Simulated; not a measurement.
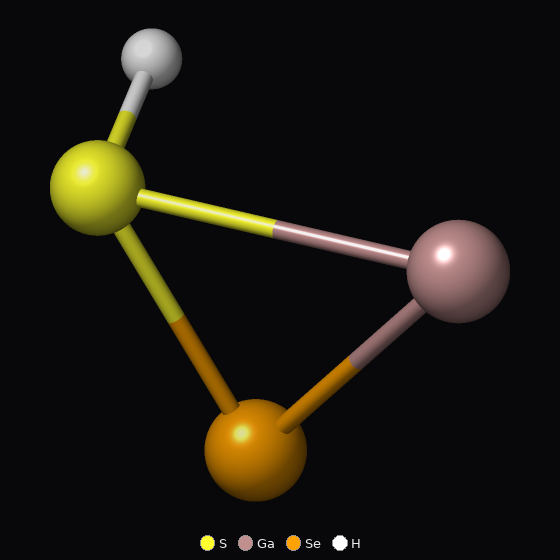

Every bond is drawn as one stick, whatever its order.

Computed geometry: PBE0-D4/def2-TZVP optimisation. No frequency run is at hand to confirm it as a minimum.

Question: What is the molecular formula?

Answer: GaHSSe, 4 atoms: 1 gallium, 1 hydrogen, 1 sulfur and 1 selenium.

Question: Count the bonded pairs by element.

Answer: 1 Ga–S, 1 Ga–Se, 1 S–Se, 1 S–H. Sticks follow a distance rule.

Question: How many sets of symmetry-equivalent atoms are there?

Answer: 4: 1 S, 1 Ga, 1 Se, 1 H.

Question: Give the symmetry (Schoenflies symbol).

Answer: C1.

The parts below concern this one geometry. Atoms keep their numbers from picture to picture.

**Shape**

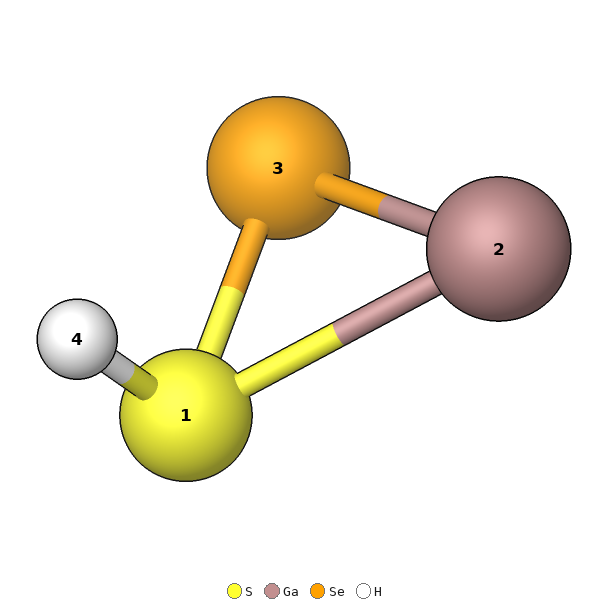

Numbered structure. No frequency run is at hand to confirm it as a minimum.

List the bonds and their lengths.

```csv
bond,length (Å)
S1–Ga2,2.712
S1–Se3,2.220
S1–H4,1.347
Ga2–Se3,2.494
```

**Electronic properties**

No frequency run is at hand to confirm it as a minimum. Properties computed with RKS PBE0-D4/def2-TZVPP.

Computed properties:

- HOMO energy (Kohn–Sham orbital): −6.49 eV
- LUMO energy (Kohn–Sham orbital): −1.57 eV
- HOMO–LUMO gap: 4.92 eV

**Dipole moment**

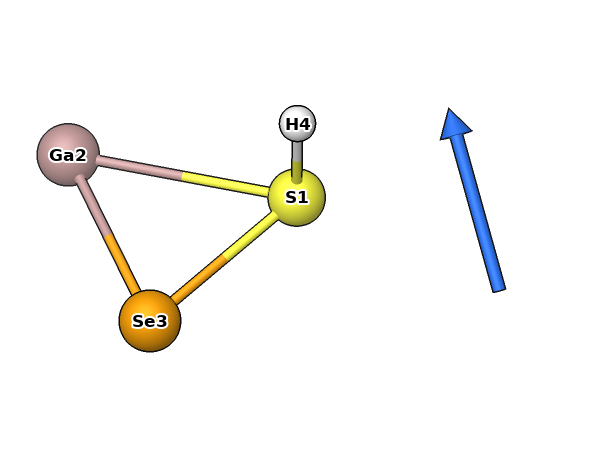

The arrow beside the molecule shows the direction of the dipole moment, from the negative to the positive end (its length means nothing). No frequency run is at hand to confirm it as a minimum. Properties computed with RKS PBE0-D4/def2-TZVP.

Question: How large is the dipole moment?

Answer: 1.67 D; it points from the side of Se3 to the side of Ga2 (the outermost atoms at the two ends).

**Charges**

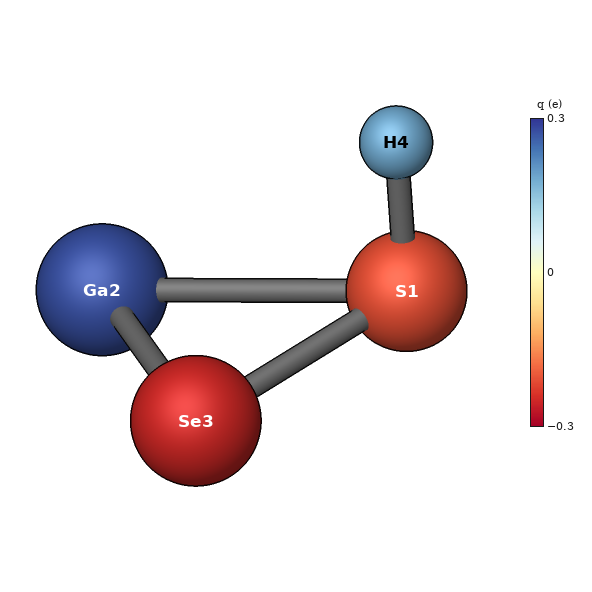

Atoms are coloured by their Mulliken charges. No frequency run is at hand to confirm it as a minimum. Method: RKS PBE0-D4/def2-TZVP.

Give the Mulliken charges atom by atom.

```csv
atom,value (e)
S1,−0.21
Ga2,0.27
Se3,−0.25
H4,0.18
```

Mulliken values depend strongly on the basis set and can even reverse the polarity of a bond.

Wall times with 4 atoms in the input: PBE0-D4/def2-TZVPP, 7.5 s; PBE0-D4/def2-TZVP, 64 s. They ran on 2 threads of AMD EPYC. Launch command: `dft run in.yaml --threads 2 --pin off --events-out ev --progress --plain --max-ram 4352MiB`. The times give a sense of scale, and aren't a controlled comparison. The hosts were shared, and the program was a development build.
